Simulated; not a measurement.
BSiH4: single-point calculation

System: BSiH4, multiplicity 2.
Method: B3LYP/def2-TZVP, UKS.

The geometry was optimised with PBE0/def2-SVP.

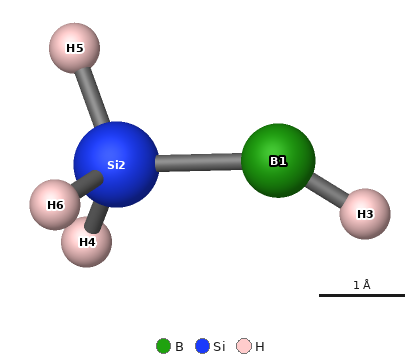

**Figure 1.** The input geometry (ball-and-stick view, seen at a tilt; atoms are numbered from 1 in the order of the input).

Input file:
```yaml
crystal:
  periodic: [false, false, false]
  atoms:
    - {symbol: B, position_ang: [0.362844, -0.019010, -0.718749]}
    - {symbol: Si, position_ang: [1.063112, -0.935783, 0.895144]}
    - {symbol: H, position_ang: [0.216722, -0.162809, -1.904626]}
    - {symbol: H, position_ang: [1.216508, -2.425913, 0.815460]}
    - {symbol: H, position_ang: [0.231283, -0.619084, 2.097572]}
    - {symbol: H, position_ang: [2.425231, -0.337500, 1.097898]}
basis:
  gaussian:
    orbitals: def2-TZVP
magnetization:
  spin_polarized: true
  initial_magnetization: 1
hamiltonian:
  xc: {name: B3LYP}
```

Run on 1 thread of Arm Neoverse V1, 24 GiB of memory available, shared host.

Run as:
```bash
dft run input.yaml --threads 1 --pin off --max-ram 3480MiB --events-out events.jsonl --progress --plain --runs-dir runs
```

Output:
```
Functional definition: B3LYP
  name "B3LYP"
  parameter a0 = 0.2
  parameter ax = 0.72
  parameter ac = 0.81
  exchange = (1 - a0 - ax)*slater_x + ax*b88_x + a0*exact_x
  correlation = (1 - ac)*vwn_rpa_c + ac*lyp_c
606 factors; their error is unknown
mean field evaluation 1: about -8616.3230 eV, gradient 1.0e1 eV
mean field evaluation 2: about -8616.9062 eV, gradient 5.4e0 eV
mean field evaluation 4: about -8617.1167 eV, gradient 2.1e-1 eV
mean field evaluation 8: about -8617.1390 eV, gradient 3.1e-2 eV
mean field evaluation 16: about -8617.1390 eV, gradient 2.1e-4 eV
mean field -8617.13904563 eV, -316.6740190204 hartree, gradient 2.3e-5 eV, S^2 0.753075; 2 other end points of the search recorded, 0 dependent functions left out
reference -8617.13929058 eV, -316.6740280222 hartree; 12, 11 occupied and 80, 81 virtual orbitals, 606 factors
Total energy: -8617.13929058 eV, -316.6740280222 hartree
```

Summary:

| quantity | value |
| --- | --- |
| outcome | converged |
| total energy | −316.674028 hartree |
| basis functions | 92 |
| ⟨S²⟩ | 0.753 |
| SCF solution under orbital rotations | stable |
| wall time | 3.6 s |
| peak memory | 0.14 GiB |
